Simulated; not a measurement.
# C2H5AlN2O: what the fields show

```json
{"atom": "C", "x (Å)": "0.8909", "y (Å)": "-1.4649", "z (Å)": "-1.2015"}
{"atom": "N", "x (Å)": "1.1559", "y (Å)": "-0.2360", "z (Å)": "-1.0125"}
{"atom": "C", "x (Å)": "1.1773", "y (Å)": "0.6964", "z (Å)": "-2.1074"}
{"atom": "O", "x (Å)": "2.1828", "y (Å)": "1.6373", "z (Å)": "-1.8880"}
{"atom": "N", "x (Å)": "-0.0778", "y (Å)": "1.2896", "z (Å)": "-2.4853"}
{"atom": "Al", "x (Å)": "0.3585", "y (Å)": "0.3568", "z (Å)": "-3.9492"}
{"atom": "H", "x (Å)": "0.8102", "y (Å)": "-2.1556", "z (Å)": "-0.3404"}
{"atom": "H", "x (Å)": "0.7191", "y (Å)": "-1.8753", "z (Å)": "-2.2348"}
{"atom": "H", "x (Å)": "2.7120", "y (Å)": "1.2983", "z (Å)": "-1.1366"}
{"atom": "H", "x (Å)": "-0.4485", "y (Å)": "2.0420", "z (Å)": "-1.8894"}
{"atom": "H", "x (Å)": "-0.1582", "y (Å)": "0.4731", "z (Å)": "-5.4607"}
```

Computed with RKS PBE/def2-SVP.

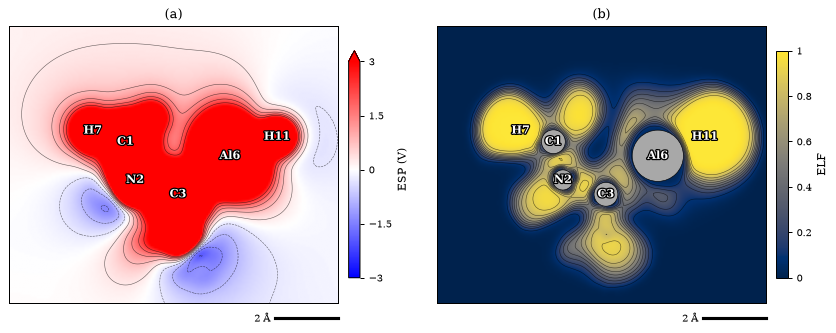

Figure 1. (a) electrostatic potential; (b) electron localisation function on the plane of atoms C3, Al6 and H11. Grey discs cover the atomic cores in the ELF map.

### What do the fields say about this system?

The section cuts through C, N, Al and H sites. C–N (1.27 Å): the ELF peaks at about 0.90 between the atoms; a short, multiple covalent bond. C–Al (2.04 Å): the ELF peaks at about 0.75 in the valence shell of C, 0.7 Å from its nucleus, and is about 0.50 at the midpoint. C–N (1.44 Å): the ELF peaks at about 0.90 between the atoms (a shared electron pair). The ELF also peaks beside O4 and N2, away from the bonds: lone-pair regions. In this plane, outside the dense part of the molecule, the potential is most negative (−1.8 V) near O4, which lies off the plane.

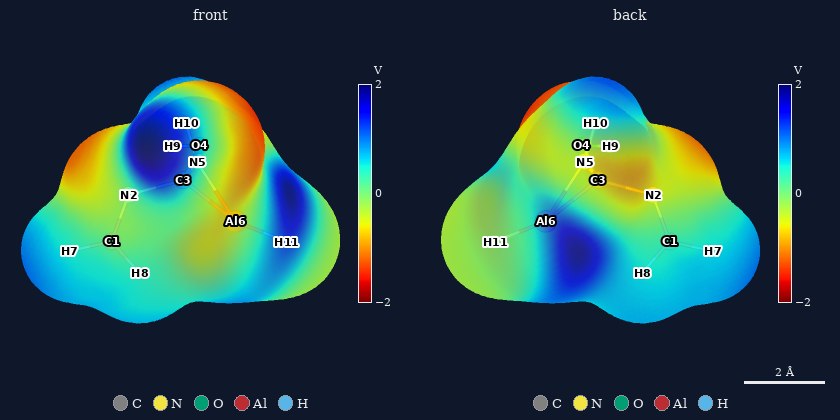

Figure 2. The electrostatic potential painted on the density surface at 0.002 e/bohr³, seen from the front and from behind; the colour scale runs from red (negative) to blue (positive).

### Describe the electrostatic potential map.

The most negative region (about −1.4 V, or −32 kcal/mol for a unit charge) lies over O4, the most positive (about +1.9 V, or +44 kcal/mol for a unit charge) over Al6 and H9. O4 is a likely acceptor of a hydrogen bond.

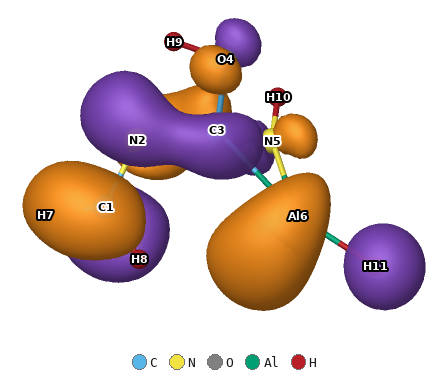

Figure 3. The LUMO at ±0.1 Å⁻³ᐟ² (orange and purple are the two phases), seen across its widest extent.

### Where does this orbital lie, and at what energy?

It lies mainly on C1 (about 30 %), N2 (about 20 %), Al6 (about 20 %) and C3 (about 10 %). Its energy is −2.03 eV.

Time and hardware: the PBE/def2-SVP relaxation behind this (11 atoms in its input) took 21 s of wall time on 2 threads of AMD EPYC 9R45 (Zen 5), with a peak memory of 0.17 GiB. The command was `dft run input.yaml --threads 2 --pin off --max-ram 3072MiB --backend cpu --events-out ev --progress --plain --runs-dir out`. The host was shared, and the program was a development build.
